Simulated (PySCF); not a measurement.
```xyz
20

B     2.1553   -0.7189   -0.0144
C     1.0271    0.3437    0.0745
C     1.3763    1.6264    0.2395
C    -0.4356   -0.0756   -0.0237
C    -1.4180    1.0948    0.0826
C    -0.7394   -1.0599    1.1137
C    -0.6569   -0.7641   -1.3772
H     1.9434   -1.8602   -0.1560
H     3.2678   -0.3653    0.0631
H     2.4145    1.9086    0.3075
H     0.6750    2.4418    0.3140
H    -2.4373    0.7219    0.0041
H    -1.3207    1.6042    1.0387
H    -1.2618    1.8125   -0.7196
H    -1.7768   -1.3845    1.0619
H    -0.1014   -1.9364    1.0532
H    -0.5738   -0.5835    2.0784
H    -0.0169   -1.6349   -1.4819
H    -0.4332   -0.0759   -2.1904
H    -1.6928   -1.0840   -1.4709
```

Geometry: GFN2-xTB.

Method: PySCF, CAM-B3LYP/def2-SVPD, SCF density, gas phase.

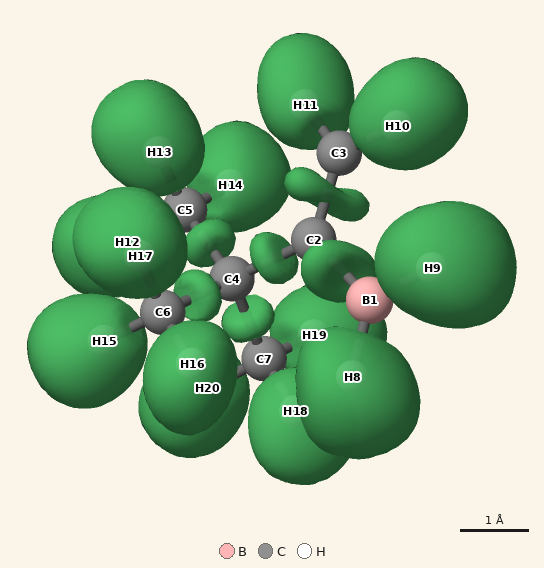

C6H13B (SMILES BC(=C)C(C)(C)C). Isosurface of the ELF at 0.85 (green), seen at an oblique angle. Core shells and regions of very low density are left out.

**Identify the bonds, lone pairs and shells in this picture.**

The surface consists of one region between bonded B–C atoms (shared pairs), five regions between bonded C–C atoms (shared pairs) and 13 regions around hydrogen nuclei.

Values along some short contacts:
C–C (1.34 Å): the ELF peaks at about 0.95 between the atoms (a multiple bond). C–B (1.55 Å): the ELF peaks at about 1 between the atoms (a shared electron pair).

Run time: the TDDFT CAM-B3LYP/def2-SVPD run behind this (20 atoms in its input) took 64 s on one thread of Arm Neoverse V1, with a peak memory of 1.1 GiB. The host was shared with other jobs, which can slow a run.
